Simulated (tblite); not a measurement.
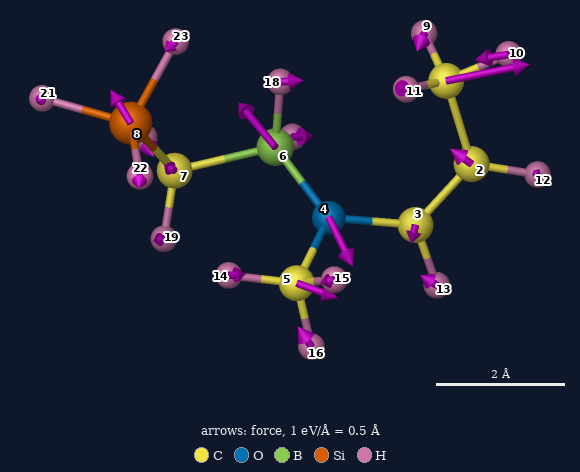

Starting geometry of C$_{5}$H$_{15}$BOSi with the computed forces as purple arrows. A ball-and-stick model, seen face on.

Level of theory: tblite, GFN2-xTB geometry optimisation, gas phase. 

What follows when this structure is relaxed?

Answer. It isn't relaxed: the largest force vector, on a C atom, is 2.73 eV/Å. The final displacements have little in common with the starting forces (cosine between the two patterns 0.03). After 176 geometry steps the energy has fallen by 27.5 kcal/mol. The largest moves after the best rigid fit, 1.70 Å, are those of H atoms. Largest moves by element: H 1.70 Å, B 0.85 Å, Si 0.67 Å, C 0.53 Å, O 0.21 Å. Some distances before and after: B–O 1.477 → 1.696 Å, C–H 1.142 → 1.090 Å, H–Si 1.445 → 1.477 Å, C–H 1.124 → 1.095 Å. Among the angles between lasting bonds that change: O–B–H 116.1° → 102.4°, C–O–B 122.8° → 110.9°, C–O–B 122.8° → 112.5°. Among other motions, groups turn about B–C by about 45°, C–C by about 40°, C–Si by about 25°. The run took 2.6 s on 1 thread of Arm Neoverse N1, with other jobs on the host.
